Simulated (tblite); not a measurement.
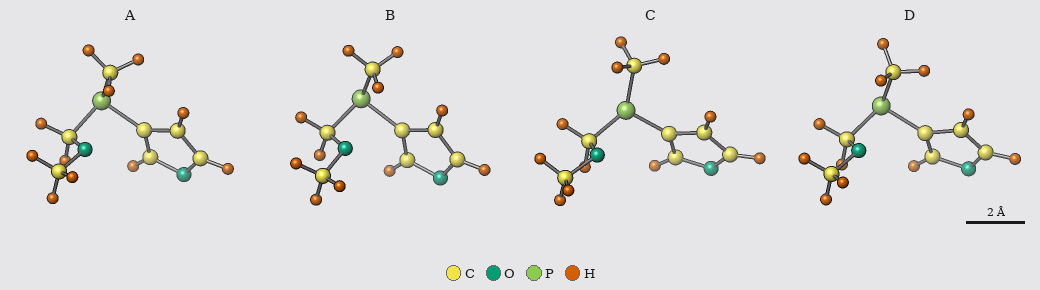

4 geometries from one relaxation of C7H11O2P, in shuffled order. The picture is a ball-and-stick view, seen at a tilt.

The calculation used GFN2-xTB geometry optimisation, gas phase in tblite 0.8.0. 

### Put them in the order of the run, from the start to the converged end.

C, D, A, B. They are steps 0, 24, 53, 136, at +158.7 kJ/mol, +22.8 kJ/mol, +5.16 kJ/mol relative to the last. The energy falls by 158.7 kJ/mol in 136 geometry steps. The largest move after the best rigid fit is that of an H atom, 1.17 Å. Largest moves by element: H 1.17 Å, O 0.71 Å, C 0.69 Å, P 0.67 Å. Among the contacts that change: C–O 1.303 → 1.341 Å, C–C 1.387 → 1.424 Å, C–P 1.836 → 1.872 Å, C–C 1.384 → 1.358 Å. Bond angles that change, for instance: C–P–C 116.0° → 96.4°, C–P–C 113.5° → 97.8°, C–P–C 114.2° → 99.3°.
